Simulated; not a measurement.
```xyz
7

F    -0.1133   -1.4504    0.4944
B     1.0147   -0.6622    0.6584
O     0.9541    0.5566    0.1798
In   -0.9109    0.8095   -0.6712
H     1.9336   -1.1763    1.2230
H    -2.0039    1.4786    0.4490
H    -0.8744    0.4440   -2.3333
```

Geometry: PBE0-D4/def2-TZVP; core potentials replace the inner electrons of In.

The calculation used an electronic-structure code, RKS PBE0-D4/def2-TZVPP.

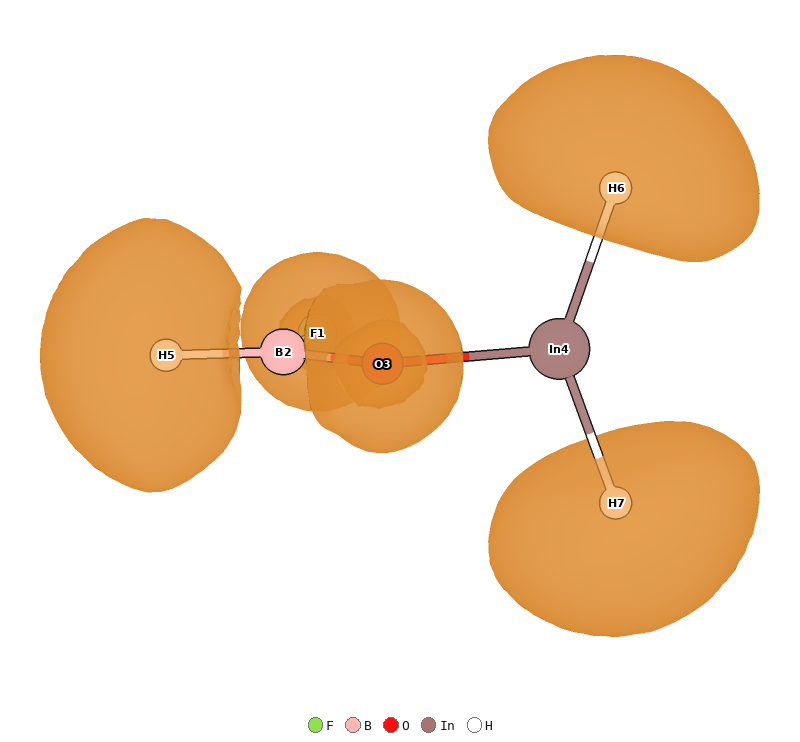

BFH3InO. Isosurface of the electron localisation function at 0.75 (orange), seen across its widest extent. Core shells and regions of very low density are left out.

**What do the ELF domains correspond to?**

The surface consists of three regions around hydrogen nuclei, one region on F in which the atom's valence shell and bonds are merged and one region on O in which the atom's valence shell and bonds are merged.

Values along some short contacts:
B–O (1.31 Å): the ELF peaks at about 0.90 between the atoms, as expected for a polar covalent bond. B–F (1.39 Å): the ELF peaks at about 0.85 between the atoms (a polar covalent bond).

Run time: the PBE0-D4/def2-TZVPP single point behind this (7 atoms in its input) took 5 s of wall time on 2 threads of Arm Neoverse N1. Command: `dft run in.yaml --threads 2 --pin off --events-out ev --progress --plain --max-ram 4352MiB`. The host was shared with other jobs. The program was a development build.
